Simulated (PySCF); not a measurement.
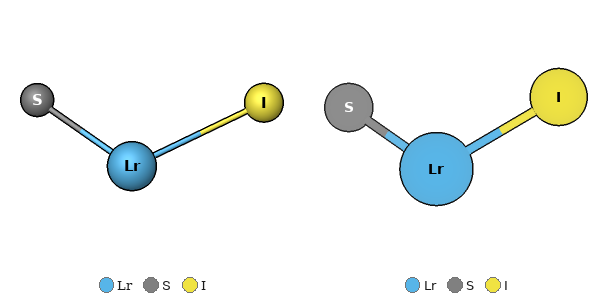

Both panels show the same species.

The species is neutral and a spin singlet. The geometry was computed by an optimisation with B3LYP/RSC97/def2-SVP with core potentials.

Question: What is the molecular formula?

Answer: LrSI, 3 atoms: 1 lawrencium, 1 sulfur and 1 iodine.

Question: Give the symmetry (Schoenflies symbol).

Answer: Cs.

Question: How many bonds of each kind are drawn?

Answer: 1 Lr–S, 1 I–Lr. Sticks follow a distance rule.

The parts below concern this one geometry. Atoms keep their numbers from picture to picture.

## Geometry

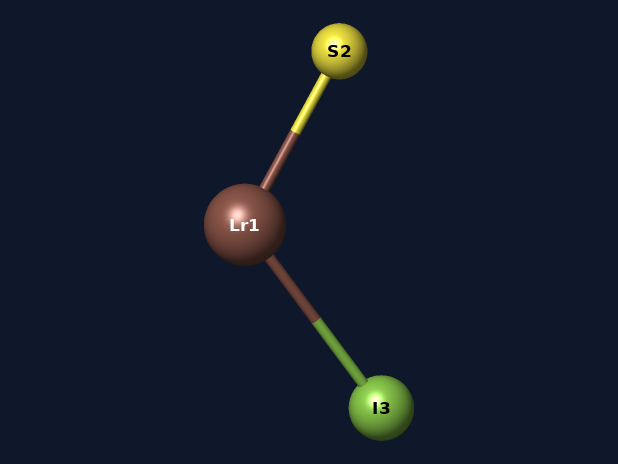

Give the bond lengths.

| bond | length (Å) |
| --- | --- |
| Lr1–S2 | 2.308 |
| Lr1–I3 | 2.827 |

## Dipole moment

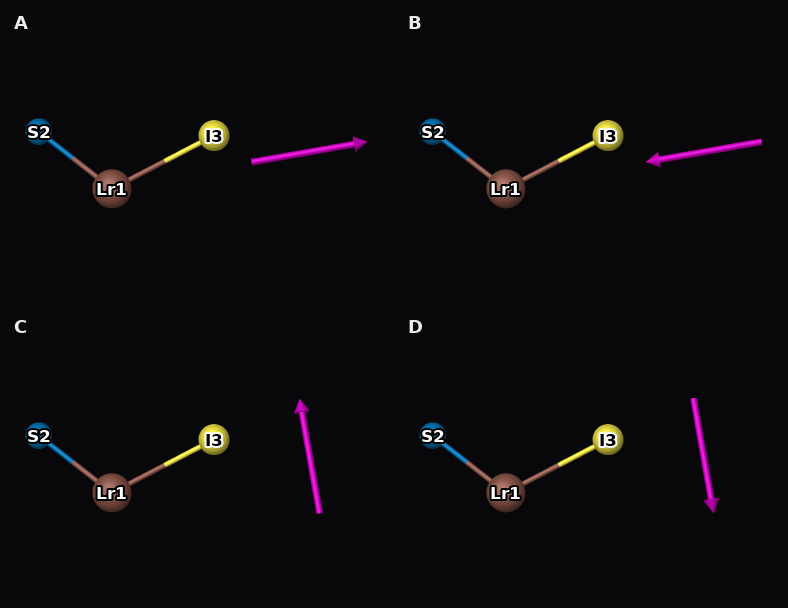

The same molecule four times, each with an arrow. Method: RKS-based B3LYP, Lr Stuttgart RSC 1997 with ECP60, S def2-SVP, I def2-SVP with ECP28; scalar-relativistic core potentials; density fitting (PySCF 2.14.0).

Question: Which arrow points along the dipole moment, from the negative to the positive end?

Answer: D. The dipole moment is 6.69 D; it points from the side of S2 to the side of Lr1 (the outermost atoms at the two ends).

## Vibrations

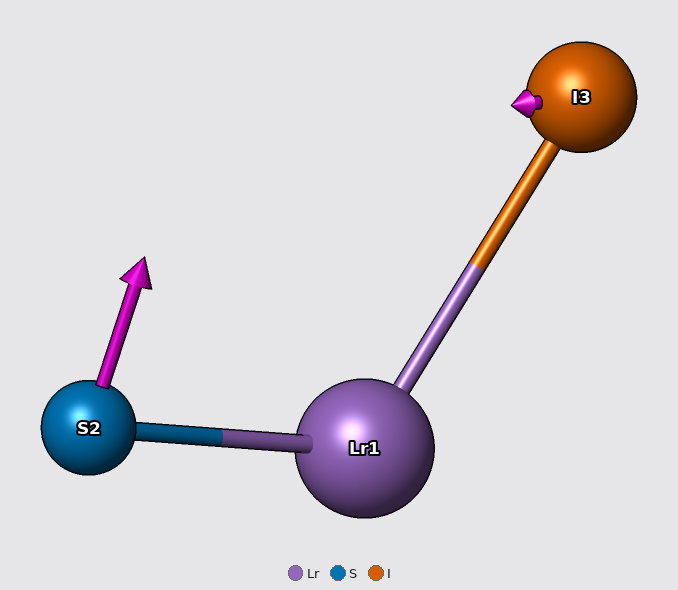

The arrows show one normal mode. Harmonic vibrations computed with RKS-based B3LYP, Lr Stuttgart RSC 1997 with ECP60, S def2-SVP, I def2-SVP with ECP28; scalar-relativistic core potentials; density fitting (PySCF 2.14.0) at a stationary point of the same level.

Question: Describe the motion.

Answer: Mostly I–Lr–S bending.

Question: Estimate its harmonic wavenumber.

Answer: 72 cm⁻¹, symmetry a' in Cs, infrared intensity 5.5 km/mol; it is mode 1 of 3 counted from the lowest.

## Charges

The questions are on Mulliken charges. Level of theory: RKS-based B3LYP, Lr Stuttgart RSC 1997 with ECP60, S def2-SVP, I def2-SVP with ECP28; scalar-relativistic core potentials; density fitting (PySCF 2.14.0).

List the Mulliken charges.

```csv
atom,value (e)
Lr1,0.50
S2,−0.25
I3,−0.26
```

Mulliken values depend strongly on the basis set and can even reverse the polarity of a bond. The search tried a few shapes and spins; others may lie lower.

The PySCF run behind this (3 atoms in its input) took 77 s (wall time) on 4 threads (processor not recorded).
